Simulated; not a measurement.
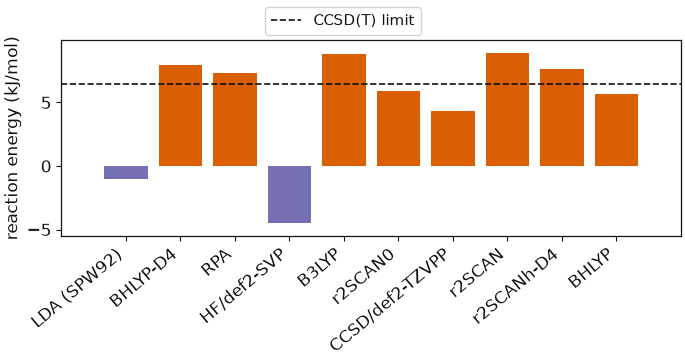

Electronic reaction energy of CH₄BBrO (OBCBr) + CH₄ (C) → C₂H₇BO (CCBO) + HBr (Br) (SMILES in brackets) at several levels (functionals in def2-TZVPP unless a basis is named), isolated molecules at PBE0-D4 triple-zeta geometries, minima by their frequencies, no zero-point or thermal terms. The line is frozen-core CCSD(T) at the basis limit (MP2 extrapolated from triple and quadruple zeta, plus CCSD(T) less MP2 in a smaller set). RPA holds a correlation term that converges slowly with the basis, so part of the distance to the limit is basis error. No dispersion term is added to B3LYP, r2SCAN0, r2SCAN and BHLYP. The distance of HF/def2-SVP and CCSD/def2-TZVPP to the limit includes basis error.

Which level comes closest to the line (CCSD(T) limit), and which misses most?

Closest r2SCAN0 (5.9 kJ/mol), against 6.4 kJ/mol; farthest HF/def2-SVP (−4.5 kJ/mol).

What do zero-point energy and temperature add?

Zero-point change −4.4 kJ/mol; at 298.15 K and 1 bar the CCSD(T) limit plus thermal terms gives an enthalpy of reaction of 2.0 and a free energy of 0.5 kJ/mol (harmonic PBE0-D4 modes, ideal gas).

Note: no scalar relativity up to krypton; outer-core shells are correlated without core-valence functions, which makes the correlated values less sure; one conformer of each flexible molecule.
